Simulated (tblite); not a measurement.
**C3H4FN (SMILES N=C1CC1F): GFN1-xTB**

Aim: the electronic atomisation energy of C3H4FN at GFN1-xTB, from 5 runs. 

The results are computed with tblite 0.8.0.

### 1 The structure to begin with

C3H4FN: 9 atoms, total charge 0, spin state singlet. SMILES: `N=C1CC1F`. Geometry: optimised at GFN1-xTB.

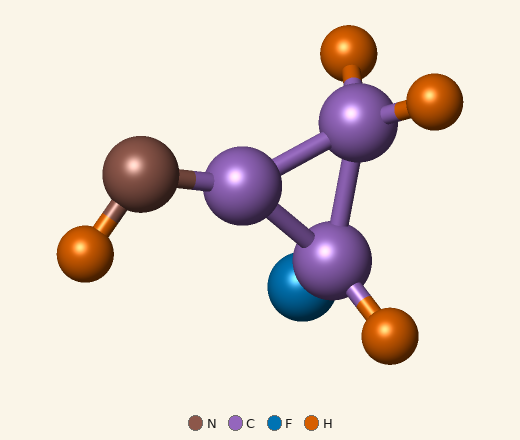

Viewed from a chosen angle; nitrogen brown, carbon purple, fluorine blue, hydrogen orange.

### 2 Vibrational wavenumbers at GFN1-xTB

input.xyz reads:

```xyz
9
start geometry
N     -0.695460     0.536124     1.698021
C     -0.209380     0.148043     0.617891
C      0.987306    -0.343941    -0.064893
C     -0.310618    -0.130046    -0.821959
F     -0.350969     0.917388    -1.689365
H     -1.670015     0.841087     1.632280
H      1.331018    -1.360889     0.086637
H      1.786129     0.367619    -0.242158
H     -0.868000    -0.975387    -1.216462
```

job.py reads:

```python
import json
import numpy as np
from tblite.interface import Calculator
from tblite.interface import symbols_to_numbers
from ase.data import atomic_masses

symbols = list(map(str, np.loadtxt("input.xyz", skiprows=2, usecols=0, dtype=str, ndmin=1)))
numbers = np.array(symbols_to_numbers(symbols))
positions = np.loadtxt("input.xyz", skiprows=2, usecols=(1, 2, 3), ndmin=2) / 0.52917721

calculator = Calculator("GFN1-xTB", numbers, positions, charge=0, uhf=0)
calculator.set("verbosity", 0)
calculator.set("accuracy", 0.01)
sp = calculator.singlepoint()
h = 0.005  # bohr
n = positions.size
H, D = np.zeros((n, n)), np.zeros((n, 3))
for a in range(n):
    g, d = [], []
    for sign in (1, -1):
        x = positions.ravel().copy()
        x[a] += sign * h
        calculator.update(x.reshape(-1, 3))
        y = calculator.singlepoint()
        g.append(y.get('gradient').ravel())
        d.append(y.get('dipole'))
    H[a], D[a] = (g[0] - g[1]) / (2 * h), (d[0] - d[1]) / (2 * h)
mass = np.repeat(atomic_masses[numbers], 3)
H = (H + H.T) / 2 / np.sqrt(np.outer(mass, mass))
# project out translations and rotations
com = positions - atomic_masses[numbers] @ positions / atomic_masses[numbers].sum()
T = [np.tile(v, len(numbers)) for v in np.eye(3)] + [np.cross(com, v).ravel() for v in np.eye(3)]
U, sv, _ = np.linalg.svd((np.array(T) * np.sqrt(mass)).T)
Q = U[:, (sv > 1e-3 * sv.max()).sum():]
w, V = np.linalg.eigh(Q.T @ H @ Q)
freq = np.sign(w) * np.sqrt(np.abs(w)) * 5140.487
inten = (((Q @ V).T / np.sqrt(mass)) @ D) ** 2
inten = inten.sum(axis=1) * 974.88
print(f"E = {sp.get('energy'):.8f} Eh, max gradient {np.abs(sp.get('gradient')).max():.2e} Eh/bohr")
print("mode   frequency/cm^-1   IR/(km/mol)")
for i, (v, s) in enumerate(zip(freq, inten), 1):
    print(f"{i:4d} {v:14.2f} {s:14.3f}")
zpe = freq[freq > 0].sum() / 2 / 219474.63
print(f"imaginary modes: {(freq < -10).sum()}, zero-point energy {zpe:.6f} Eh = {zpe * 27.211386:.4f} eV")
out = {k: np.asarray(sp.get(k)).tolist() for k in ("energy", "gradient", "charges", "dipole", "orbital-energies", "orbital-occupations")}
out.update(symbols=symbols, positions=(positions * 0.529177210903).tolist(), frequencies=freq.tolist(), intensities=inten.tolist(), zpe=zpe)
json.dump(out, open("results.json", "w"))
```

Started as:

```
python job.py
```

Log:

```text
E = -16.76348976 Eh, max gradient 2.61e-05 Eh/bohr
mode   frequency/cm^-1   IR/(km/mol)
   1         186.66         12.688
   2         353.36         15.291
   3         360.67         12.568
   4         477.47          9.224
   5         737.10         66.431
   6         801.67         47.041
   7         845.63         11.134
   8         931.06         43.795
   9         981.93         11.490
  10        1007.68          3.863
  11        1050.70         36.118
  12        1091.09         74.761
  13        1164.48         32.517
  14        1205.05        129.652
  15        1297.46         61.848
  16        1374.74         41.877
  17        1912.45        175.199
  18        3065.70         10.404
  19        3076.09          0.715
  20        3122.11          0.742
  21        3352.76          7.001
imaginary modes: 0, zero-point energy 0.064691 Eh = 1.7603 eV
```

It took 0.72 s on 1 thread of Intel Xeon at 2.50GHz (Skylake/Cascade Lake), shared host.

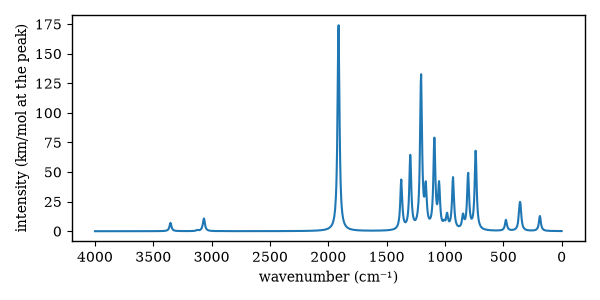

Harmonic infrared spectrum, unscaled, lines broadened by 10 cm⁻¹.

### 3 The C atom: the energy at GFN1-xTB

run.py reads:

```python
"""GFN1-xTB single point"""
import json
import numpy as np
from tblite.interface import Calculator

symbols = ["C"]
numbers = np.array([6])
positions = np.array([
    [0.000000, 0.000000, 0.000000],
]) / 0.529177210903  # angstrom to bohr

calculator = Calculator("GFN1-xTB", numbers, positions, charge=0, uhf=2)
calculator.set("verbosity", 0)
calculator.set("accuracy", 0.1)
calculator.add("spin-polarization", 1.0)
wfn = calculator.singlepoint()

print(f"total energy: {wfn.get('energy') * 2625.4996:.8f} kJ/mol")
eps = np.atleast_2d(wfn.get("orbital-energies")) * 27.211386
occ = np.atleast_2d(wfn.get("orbital-occupations"))
filled = occ.sum(axis=0) if eps.shape[0] == 1 else occ[0]
homo = np.nonzero(filled > 0.5)[0].max()
print("  MO   occupation   energy/eV")
for i in range(max(0, homo - 4), min(eps.shape[1], homo + 5)):
    print(f"{i + 1:4d} {filled[i]:10.4f} {eps[0, i]:12.4f}")
mu = wfn.get("dipole") * 2.541746
print(f"|mu|: {np.linalg.norm(mu):.4f} D, components " + " ".join(f"{c:.4f}" for c in mu))
q = wfn.get("charges")
print("Charges:", " ".join(f"{s}{i + 1}={c:+.4f}" for i, (s, c) in enumerate(zip(symbols, q))))
out = {k: np.asarray(wfn.get(k)).tolist() for k in ("energy", "gradient", "charges", "dipole", "orbital-energies", "orbital-occupations")}
out.update(symbols=symbols, positions=(positions * 0.529177210903).tolist())
json.dump(out, open("results.json", "w"))
```

Run the same way, it converges to -1.78467 Eh (log not shown).

### 4 The F atom: the energy at GFN1-xTB

run.py reads:

```python
"""GFN1-xTB single point"""
import json
import numpy as np
from tblite.interface import Calculator

symbols = ["F"]
numbers = np.array([9])
positions = np.array([
    [0.000000, 0.000000, 0.000000],
]) / 0.5291772

xtb = Calculator("GFN1-xTB", numbers, positions, charge=0, uhf=1)
xtb.set("verbosity", 0)
xtb.set("accuracy", 0.1)
xtb.add("spin-polarization", 1.0)
result = xtb.singlepoint()

print(f"total energy: {result.get('energy') * 627.5095:.8f} kcal/mol")
eps = np.atleast_2d(result.get("orbital-energies")) * 27.211386
occ = np.atleast_2d(result.get("orbital-occupations"))
filled = occ.sum(axis=0) if eps.shape[0] == 1 else occ[0]
homo = np.nonzero(filled > 0.5)[0].max()
print(f"HOMO {eps[0, homo]:.4f} eV")
if homo + 1 < eps.shape[1]:
    print(f"LUMO {eps[0, homo + 1]:.4f} eV, gap {eps[0, homo + 1] - eps[0, homo]:.4f} eV")
mu = result.get("dipole") * 2.541746
print(f"|mu|: {np.linalg.norm(mu):.4f} D, components " + " ".join(f"{c:.4f}" for c in mu))
q = result.get("charges")
print("Charges:", " ".join(f"{s}{i + 1}={c:+.4f}" for i, (s, c) in enumerate(zip(symbols, q))))
out = {k: np.asarray(result.get(k)).tolist() for k in ("energy", "gradient", "charges", "dipole", "orbital-energies", "orbital-occupations")}
out.update(symbols=symbols, positions=(positions * 0.529177210903).tolist())
json.dump(out, open("results.json", "w"))
```

Run the same way, it converges to -5.01191 Eh (log not shown).

### 5 The H atom: a single-point energy at GFN1-xTB

geom.xyz reads:

```xyz
1

H      0.000000     0.000000     0.000000
```

job.py reads:

```python
# GFN1-xTB single point
import json
import numpy as np
from tblite.interface import Calculator
from tblite.interface import symbols_to_numbers

symbols = list(map(str, np.loadtxt("geom.xyz", skiprows=2, usecols=0, dtype=str, ndmin=1)))
numbers = np.array(symbols_to_numbers(symbols))
positions = np.loadtxt("geom.xyz", skiprows=2, usecols=(1, 2, 3), ndmin=2) / 0.529177210903

tb = Calculator("GFN1-xTB", numbers, positions, charge=0, uhf=1)
tb.set("accuracy", 0.1)
tb.add("spin-polarization", 1.0)
wfn = tb.singlepoint()

print(f"E(total): {wfn.get('energy') * 2625.4996:.8f} kJ/mol")
eps = np.atleast_2d(wfn.get("orbital-energies")) * 27.211386
occ = np.atleast_2d(wfn.get("orbital-occupations"))
filled = occ.sum(axis=0) if eps.shape[0] == 1 else occ[0]
homo = np.nonzero(filled > 0.5)[0].max()
print("  MO   occupation   energy/eV")
for i in range(max(0, homo - 4), min(eps.shape[1], homo + 5)):
    print(f"{i + 1:4d} {filled[i]:10.4f} {eps[0, i]:12.4f}")
mu = wfn.get("dipole") * 2.541746
print(f"dipole: {np.linalg.norm(mu):.4f} D, components " + " ".join(f"{c:.4f}" for c in mu))
q = wfn.get("charges")
print("Charges:", " ".join(f"{s}{i + 1}={c:+.4f}" for i, (s, c) in enumerate(zip(symbols, q))))
out = {k: np.asarray(wfn.get(k)).tolist() for k in ("energy", "gradient", "charges", "dipole", "orbital-energies", "orbital-occupations")}
out.update(symbols=symbols, positions=(positions * 0.529177210903).tolist())
json.dump(out, open("results.json", "w"))
```

Run the same way, it converges to -0.43724 Eh (log not shown).

### 6 The N atom: a single-point energy at GFN1-xTB

calc.py reads:

```python
import json
import numpy as np
from ase import Atoms
from ase.units import Bohr
from tblite.ase import TBLite
from ase.units import kcal, mol as mol_
from ase.units import Debye

atoms = Atoms(["N"], positions=Bohr * np.array([
    [0.000000, 0.000000, 0.000000],
]))
start = atoms.get_positions()

atoms.calc = TBLite(
    method="GFN1-xTB",
    multiplicity=4,
    accuracy=0.1,
    spin_polarization=1.0,
    verbosity=0,
)
print(f"Energy: {atoms.get_potential_energy() / (kcal / mol_):.6f} kcal/mol")
print(f"Dipole: {np.linalg.norm(atoms.get_dipole_moment()) / Debye:.4f} D")
for a, q in zip(atoms, atoms.get_charges()):
    print(f"{a.symbol}{a.index + 1} {q:+.4f}")
json.dump(dict(energy=atoms.get_potential_energy(), forces=atoms.get_forces().tolist(), dipole=atoms.get_dipole_moment().tolist(), charges=atoms.get_charges().tolist(),
               symbols=atoms.get_chemical_symbols(), start=start.tolist(), final=atoms.positions.tolist()), open("results.json", "w"))
```

Run the same way, it converges to -3.00978 Eh (log not shown).

### 7 Results

At GFN1-xTB:

| quantity | value |
| --- | --- |
| molecule: total energy | -16.76349 Eh |
| molecule: dipole moment | 1.92 D |
| molecule: HOMO energy | -11.46 eV |
| molecule: LUMO energy | -7.63 eV |
| molecule: HOMO–LUMO gap | 3.84 eV |
| molecule: largest force on an atom | 0.001 eV/Å |
| molecule: lowest harmonic wavenumber | 187 cm⁻¹ |
| molecule: highest harmonic wavenumber | 3353 cm⁻¹ |
| molecule: zero-point energy | 169.8 kJ/mol |
| C atom: total energy | -1.78467 Eh |
| C atom: dipole moment | 0.00 D |
| C atom: HOMO energy (α spin) | -11.29 eV |
| C atom: largest force on an atom | 0.000 eV/Å |
| F atom: total energy | -5.01191 Eh |
| F atom: dipole moment | 0.00 D |
| F atom: HOMO energy (α spin) | -18.09 eV |
| F atom: largest force on an atom | 0.000 eV/Å |
| H atom: total energy | -0.43724 Eh |
| H atom: dipole moment | 0.00 D |
| H atom: HOMO energy (α spin) | -12.87 eV |
| H atom: largest force on an atom | 0.000 eV/Å |
| N atom: total energy | -3.00978 Eh |
| N atom: dipole moment | 0.00 D |
| N atom: largest force on an atom | 0.000 eV/Å |
| electronic atomisation energy | 44.594 eV |

Taking the molecule apart into free atoms costs 44.59 eV (1028 kcal/mol), before zero-point energy and without spin-orbit coupling. Tight-binding and semi-empirical models aren't fitted to free atoms, so this value can be far from the true one. All 21 modes are real, so the shape is a minimum at this level. Mulliken charges (molecule) run from -0.38 on N1 to +0.21 on H6.
